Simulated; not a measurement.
# LiBr (model cell, started as zinc blende): from the cell to its phonons, part 2 of 3

How does LiBr (model cell, started as zinc blende) vibrate, and is this structure a minimum?

DFT PBEsol, scalar-relativistic, plane waves, PAW; PAW set soft_1.

So far. Step 3 (Relaxing to small forces for the phonons): The forces vanish by symmetry and the pressure is 0.000 GPa, within the tolerances set. The cell now holds 24.49 Å³/atom. The relaxed cell has a = 5.808 Å (conventional setting).

The structure was built from a prototype and need not be the compound's stable phase.

### Step 4. Zone-centre response

The zone centre comes first: it holds the modes that light can see, as far as symmetry allows. The response to a homogeneous field gives the Born charges and the dielectric tensor, and its change with displacement the Raman tensors.

Input file input.yaml:

```yaml
crystal:
  lattice:
    - [0.0, 2.9039360575, 2.9039360575]
    - [2.9039360575, 0.0, 2.9039360575]
    - [2.9039360575, 2.9039360575, 0.0]
  atoms:
    - { symbol: Li, position: [0.0, 0.0, 0.0] }
    - { symbol: Br, position: [0.25, 0.25, 0.25] }
kpoints:
  mp_grid: { grid: [8, 8, 8] }
hamiltonian:
  xc: pbesol
  pseudopotentials: { kind: paw, paw: { folder: soft_1 }, xc_functional: pbe }
scf:
  occupations: { method: fixed }
output:
  eigenvalues: true
phonons:
  method: dfpt
  dielectric: true
  rigid_motions: translations
  raman: true
```

The run is started by

```console
$ dft run input.yaml --threads 4 --pin off --max-ram 10240MiB --backend cpu --events-out ev --progress --plain --runs-dir out
```

Numbers of over 12 decimals in the logs are rounded to 6 here.

Output:

```text
[...]
Crystal: 2 atoms, lattice volume = 48.977 Å³
Basis set: ecut = 420 eV, 941 PW (Γ), exchange–correlation on 60×60×60 points (8 copies of the dense FFT grid, shifted against one another)
Bands: 9, of which v1, the nominal top of the filled ones, is band 5 counted from 1 (4 counted from 0)
Symmetry: 24 space group operations
k-points: 95 of 512 (irreducible under 4 space group operations, time reversal used)
[...]
SCF iter   1: F=—  HF=-2942.632044 eV  |F-HF|=—  |Δ(HF+E_count)|=         —  Δρ=2.51e-2  dr2=3.21e-1  ethr=3.10e-3  ⟨swp⟩=4.9  Hψ=4990  notcnv=0  defer=49
[...]
SCF iter   7: F=-2942.564299 eV  HF=-2942.564299 eV  |F-HF|=1.26e-10  |Δ(HF+E_count)|=   4.05e-8  Δρ=4.28e-7  dr2=7.83e-11  ethr=1.00e-12  ⟨swp⟩=8.0  Hψ=6050  notcnv=0
SCF 1 converged in 7 iterations: F = -2942.564299 eV  dr2 = 7.83e-11
[...]
DFPT response loops at Γ: preconditioner auto → none (the input reference at scf.mixing.eps_inf says where Resta's filter doesn't serve); β = 0.50; Broyden in place of MSR1
── the response to a field inside a basis, on 8×8×8 k-points: an SCF that follows is theirs, and a resumed run solves both again ──
Bands: 6, of which v1, the nominal top of the filled ones, is band 5 counted from 1 (4 counted from 0)
k-points: 60 of 512 (irreducible under 6 space group operations, time reversal used)
[...]
Eigensolver: Dense (60 Hₖ)
SCF iter   1: F=—  HF=-2942.563809 eV  |F-HF|=—  |Δ(HF+E_count)|=         —  Δρ=3.67e-5  dr2=1.07e-7  ethr=1.00e-1
[...]
SCF iter   4: F=-2942.563811 eV  HF=-2942.563811 eV  |F-HF|=1.77e-11  |Δ(HF+E_count)|=  5.09e-11  Δρ=1.67e-7  dr2=3.47e-12  ethr=1.88e-12
SCF 1 converged in 4 iterations: F = -2942.563811 eV  dr2 = 3.47e-12
[...]
SCF converged after 7 iterations
Free energy (F): -2942.564299 eV
[...]
Internal energy: -2942.564299 eV  (E = F + TS)
E sigma→0 (E₀):  -2942.564299 eV
Fermi energy:    0.267194 eV
[...]
--- Band table (eV; the first three rows and the last of 95) ---
[...]
--- Phonons (Γ-DFPT): 2 representative perturbations + reference, on 95 of 512 k-points (Σ response iterations 6) ---
  k mesh reduced under 4 symmetry operations, with k and −k counted as one. Each operation leaves every solved perturbation unchanged. A smaller set is not considered because the run solves the response to a homogeneous field
  ASR residual: 2.416e-5 → 0.000e0 eV/Å²; symmetrization residual: 5.320e-7 eV/Å²
  ASR residual per site (eV/Å²): 1.39e-5 2.42e-5
  Γ frequencies (cm⁻¹): 0.00 0.00 0.00 291.37 291.37 291.37
  ε∞ (high-frequency dielectric tensor):
        2.839986     0.000000    -0.000000
       -0.000000     2.839986     0.000000
        0.000000    -0.000000     2.839986
  ε⁰ (static dielectric tensor: ions relaxed, cell fixed):
        4.758573     0.000000     0.000000
        0.000000     4.758573     0.000000
        0.000000     0.000000     4.758573
  ε⁰ − ε∞ (ionic part):
        1.918587     0.000000     0.000000
        0.000000     1.918587     0.000000
        0.000000     0.000000     1.918587
  softest optical mode at Γ: 291.37 cm⁻¹; the repairs (sum rule, projections) moved no ω² at Γ by more than (0.82 cm⁻¹)²
  Born effective charges Z* (e; rows j = field, columns β = displacement):
    site 0:
         1.01744   -0.00000    0.00000
         0.00000    1.01744   -0.00000
         0.00000    0.00000    1.01744
    site 1:
        -1.01744    0.00000   -0.00000
        -0.00000   -1.01744    0.00000
        -0.00000   -0.00000   -1.01744
  Z* charge neutrality: 1.038e-5 e pre-enforcement
  k-mesh period / interband length: 32.9 Å / 1.46 Å = 22.57 at k = (0.0000, 0.0000, 0.0000), direct gap 4.854 eV — 14 or more, which is no proof of convergence
  Raman tensors (in the event stream and the table raman_tensors.tsv): an entry may err by 1.8e-3 Å², one of the second-order susceptibility by 2.0e-3 pm/V (basis, points and sum rule); their sum over the sites missed zero by 3.927e-6 Å² ahead of its enforcement
  optical modes at Γ without the LO–TO term, one row a degenerate level:
      ω (cm⁻¹)  modes    IR ((D/Å)²/amu)  static Raman (Å⁴/amu)  depolarisation
        291.37      3            11.2204                 3.5872           0.750
  optical modes at Γ + LO–TO along q̂ = [1.0000, 0.0000, 0.0000]:
      ω (cm⁻¹)  modes    IR ((D/Å)²/amu)  static Raman (Å⁴/amu)  depolarisation
        291.37      2             7.4803                 2.3915           0.750
        377.15      1             3.7401                 0.9459           0.750
  optical modes at Γ + LO–TO along q̂ = [0.0000, 1.0000, 0.0000]:
      ω (cm⁻¹)  modes    IR ((D/Å)²/amu)  static Raman (Å⁴/amu)  depolarisation
        291.37      2             7.4803                 2.3915           0.750
        377.15      1             3.7401                 0.9459           0.750
  optical modes at Γ + LO–TO along q̂ = [0.0000, 0.0000, 1.0000]:
      ω (cm⁻¹)  modes    IR ((D/Å)²/amu)  static Raman (Å⁴/amu)  depolarisation
        291.37      2             7.4803                 2.3915           0.750
        377.15      1             3.7401                 0.9459           0.750
```

The job ended after 26 s (4 threads of Arm Neoverse V2, shared host; peak memory 0.54 GiB; 98 s of CPU time).

This step gave:

```yaml
sum_rule_residual_before_enforcement: 2.42e-5 eV/Å²
miss_of_the_charge_sum_rule: 1.04e-5 e
point_group: -43m
highest_optical_mode_at_the_zone_centre_no_lo_to_term: 291.4 cm⁻¹
lowest_optical_zone_centre_mode: 291.4 cm⁻¹
mean_high_frequency_dielectric_constant: 2.84
largest_born_charge_third_of_the_trace: 1.017 e
mean_static_dielectric_constant: 4.759
top_of_the_zone_centre_spectrum_with_the_field: 377.1 cm⁻¹
```

Without the LO-TO term. Patterns of degenerate modes are one choice out of their space. The modes at Γ (shares of kinetic energy by element, %):

```
mode  frequency (cm⁻¹)  symmetry  Li %  Br %
   1               0.0  acoustic     8    92
   2               0.0  acoustic     8    92
   3               0.0  acoustic     8    92
   4             291.4        T2    92     8
   5             291.4        T2    92     8
   6             291.4        T2    92     8
```

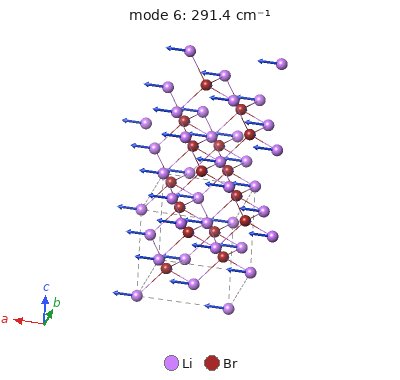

Displacement patterns of mode 6 at Γ; arrows are exaggerated. Bonds to atoms that aren't drawn are left out. 1×2×2 conventional cells are drawn. Some periodic images of atoms are drawn too.

Optical modes at the zone centre, without and with the macroscopic field of the longitudinal modes; each column is sorted by frequency, so a row need not hold one and the same mode. Modes with and without the field, by row:

```
rank among optical modes  no field (cm⁻¹)  q along (1, 0, 0) (cm⁻¹)
                       1            291.4                     291.4
                       2            291.4                     291.4
                       3            291.4                     377.1
```

Born charge (rows field, columns displacement) (e), principal values of the symmetric part by kind of site:

```
atom  atoms with these values    low  middle   high   mean
 Li1                        1   1.02    1.02   1.02   1.02
 Br2                        1  -1.02   -1.02  -1.02  -1.02
```

In full for Li1:

```
1.02 0.00 0.00
0.00 1.02 0.00
0.00 0.00 1.02
```

High-frequency dielectric tensor:

```
2.84 0.00 0.00
0.00 2.84 0.00
0.00 0.00 2.84
```

Static dielectric tensor (ions relaxed, fixed cell):

```
4.76 0.00 0.00
0.00 4.76 0.00
0.00 0.00 4.76
```

Transverse modes. Infrared lines, with heights relative to the strongest:

```
position (cm⁻¹)  label  relative intensity
            291     T2                 100
```

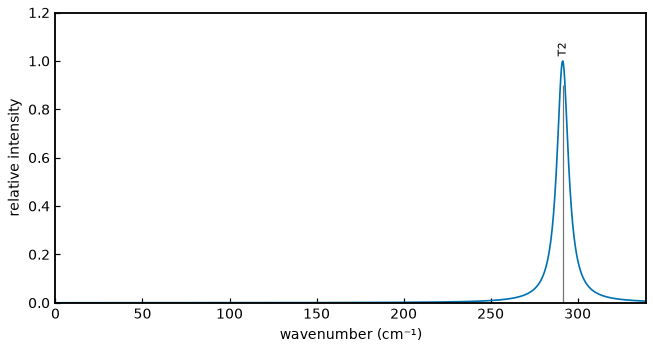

The infrared spectrum, broadened with Lorentzians of width 8 cm⁻¹; bars mark the lines.

Activity x (w_L - w)^4 (n + 1)/w, 532 nm, 300 K; modes without the macroscopic field alone. Lines of the Raman spectrum (strongest = 100):

```
position (cm⁻¹)  label  relative intensity
            291     T2                 100
```

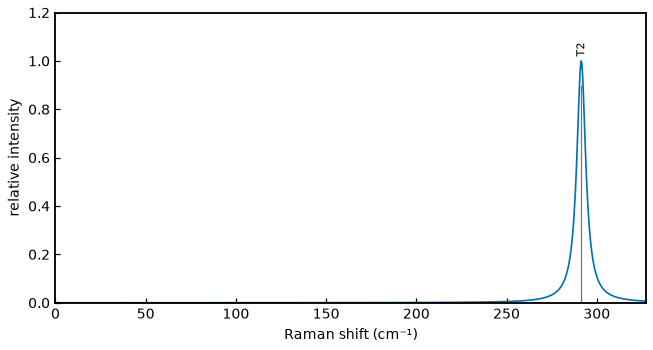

The Raman spectrum, broadened with Lorentzians of width 6 cm⁻¹; bars mark the lines.

Static second-order susceptibility (pm/V), twice the coefficient d of second-harmonic generation. Second order susceptibility, by row:

```
field along  xx  yy  zz     yz     xz     xy
          x   0   0   0  -0.65      0      0
          y   0   0   0      0  -0.65      0
          z   0   0   0      0      0  -0.65
```

Before it was imposed, the acoustic sum rule was missed by 2.4e-5 eV/Å² and the charge sum rule by 1.0e-5 e. Small misses are needed for a sound result but don't prove that mesh and cutoff are converged. The lowest optical mode is real, 291 cm⁻¹.

(Part 2 of 3 ends here.)

[Logs are printed without paths, hosts, clocks, repeated set-up lines and the standing remarks that a program may print on its own settings, such as how far it seeks lower states.]

[Hosts, paths, dates, database ids (printed as entryN), source tags and the programs' standing remarks are cut or masked in the printed files.]
